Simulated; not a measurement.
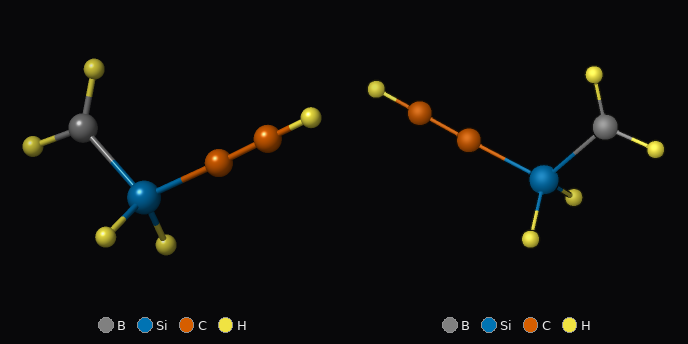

Two views of one molecule.

Which formula does it have?

C₂H₅BSi, 9 atoms: 2 carbon, 5 hydrogen, 1 boron and 1 silicon.

How many bonds of each kind are drawn?

2 B–H, 2 Si–H, 1 B–Si, 1 C–H, 1 C–Si, 1 C–C. Sticks follow a distance rule.

How many atoms are distinct by symmetry?

8: 1 B, 1 Si, 1 C, 1 C, 1 H, 1 H, 2 H, 1 H.

What is the point group of this geometry?

Cs.

The parts below concern this one geometry. Atoms keep their numbers from picture to picture. The computed structure is the end point of a PBE0-D4/def2-TZVP optimisation. No frequency run is at hand to confirm it as a minimum.

## Electronic properties

No frequency run is at hand to confirm it as a minimum. Properties computed with RKS PBE0-D4/def2-TZVPP.

What does the calculation give?

- HOMO energy (Kohn–Sham orbital): −7.91 eV
- LUMO energy (Kohn–Sham orbital): −2.55 eV
- HOMO–LUMO gap: 5.36 eV
- dispersion correction: −13.2 kJ/mol

## Dipole moment

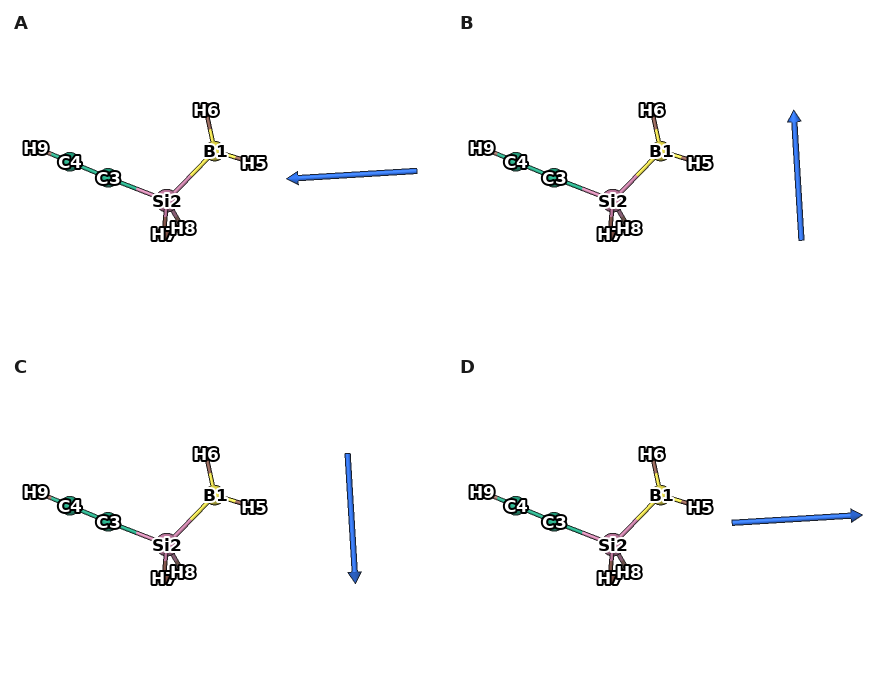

The same molecule four times, each with an arrow. No frequency run is at hand to confirm it as a minimum. Properties computed with RKS PBE0-D4/def2-TZVP.

Which arrow points along the dipole moment, from the negative to the positive end?

B. The dipole moment is 0.44 D; it points from the side of H7, H8 to the side of H6 (the outermost atoms at the two ends).

## Charges

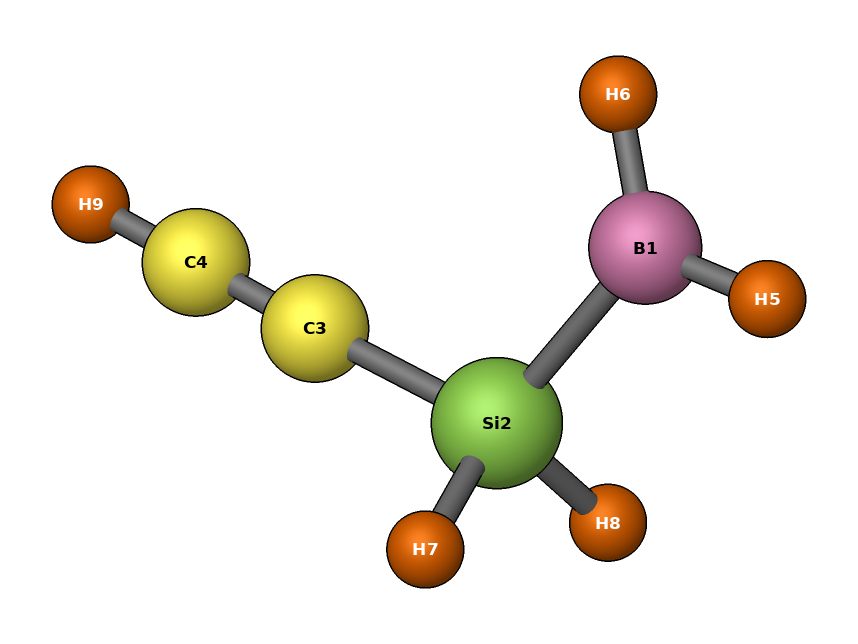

The questions are on Mulliken charges. No frequency run is at hand to confirm it as a minimum. Properties computed with RKS PBE0-D4/def2-TZVP.

Give the Mulliken charges atom by atom.

```
atom  value (e)
  B1      −0.04
 Si2       0.14
  C3      −0.17
  C4      −0.18
  H5       0.04
  H6       0.05
  H7      −0.01
  H8      −0.01
  H9       0.18
```

Mulliken values depend strongly on the basis set and can even reverse the polarity of a bond.

Wall time of the runs with 9 atoms in the input: PBE0-D4/def2-TZVPP, 2.8 s; PBE0-D4/def2-TZVP, 18 s. They ran on 2 threads of Arm Neoverse V1. Launch command: `dft run in.yaml --threads 2 --pin off --events-out ev --progress --plain --max-ram 4352MiB`. This isn't a like-for-like benchmark. The hosts were shared with other jobs. The program was a development build.
